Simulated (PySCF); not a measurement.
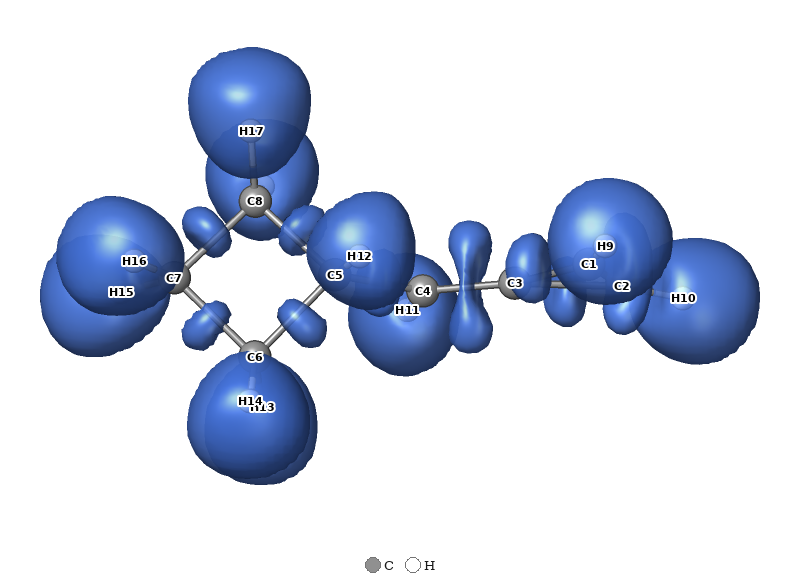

*C8H10 (SMILES C1=CC1=CC1CCC1). Isosurface of the electron localisation function at 0.85 (blue), seen from one side. Core shells and regions of very low density are left out.*

Geometry: GFN2-xTB.

All numbers below come from PBE0/def2-SVPD, SCF density, gas phase (PySCF).

Input

```
{"job": {"kind": "uv", "xc": "PBE0", "basis": "def2-SVPD", "nstates": 6, "ntriplets": 2}, "charge": 0, "multiplicity": 1}
C      3.118153     0.446891    -0.326121
C      3.444186    -0.783388     0.033279
C      2.033372    -0.441431     0.054604
C      0.764518    -0.706513     0.256477
C     -0.330438     0.285238     0.039657
C     -1.330299     0.486606     1.200434
C     -2.494407     0.339193     0.210935
C     -1.509297    -0.165287    -0.852070
H      3.429169     1.408903    -0.655884
H      4.199514    -1.514108     0.194419
H      0.463714    -1.689570     0.594103
H      0.092026     1.232814    -0.298749
H     -1.286623    -0.325319     1.923886
H     -1.261754     1.435024     1.729806
H     -3.282431    -0.354401     0.498504
H     -2.946355     1.293414    -0.052443
H     -1.572512     0.304309    -1.831544
H     -1.539295    -1.246060    -0.977606
```

Command:

```sh
OMP_NUM_THREADS=1 python probes_run.py task.json out
```

Describe the localisation domains.

Answer. The surface consists of nine regions between bonded C–C atoms (shared pairs) and ten regions around hydrogen nuclei.

Values along some short contacts:
C–C (1.31 Å): the ELF peaks at about 0.90 between the atoms; a multiple bond. C–H (1.06 Å): the ELF climbs to about 1 towards the hydrogen, as it does in any bond to H; a covalent bond by its length.

Time and hardware: the TDDFT PBE0/def2-SVPD run behind this (18 atoms in its input) took 41 s (wall time) on one thread of Intel Xeon Platinum 8488C, with a peak memory of 0.97 GiB. The host was shared with other jobs.
